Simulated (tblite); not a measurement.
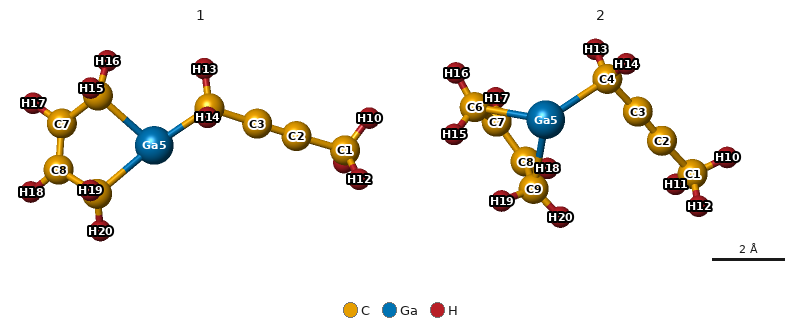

Two geometries of C8H11Ga, drawn at one scale. One is the start of a relaxation, the other its converged end. A ball-and-stick model, seen at a tilt.

These are results of GFN2-xTB geometry optimisation, gas phase in tblite 0.8.0, not measurements. 

Which geometry has the lower energy?

Answer. Structure 2 is the relaxed one. The atom that moves furthest after the best rigid fit is H18 (3.40 Å). By element the largest moves are H 3.40 Å, C 1.92 Å, Ga 1.77 Å. Among the contacts that change: C4–Ga5 1.919 → 2.144 Å, Ga5–C6 2.131 → 2.222 Å, C7–C8 1.287 → 1.371 Å, C8–C9 1.509 → 1.427 Å. Bond angles that change, for instance: C4–Ga5–C9 148.5° → 117.0°, C4–Ga5–C6 101.0° → 120.5°, Ga5–C6–H16 107.9° → 125.3°. Among other motions, torsion angles change about C8–C9 by about 20°. Over 167 geometry steps the energy falls by 139.9 kJ/mol. The run took 2.5 s on 1 thread of Arm Neoverse N1, on a shared host.
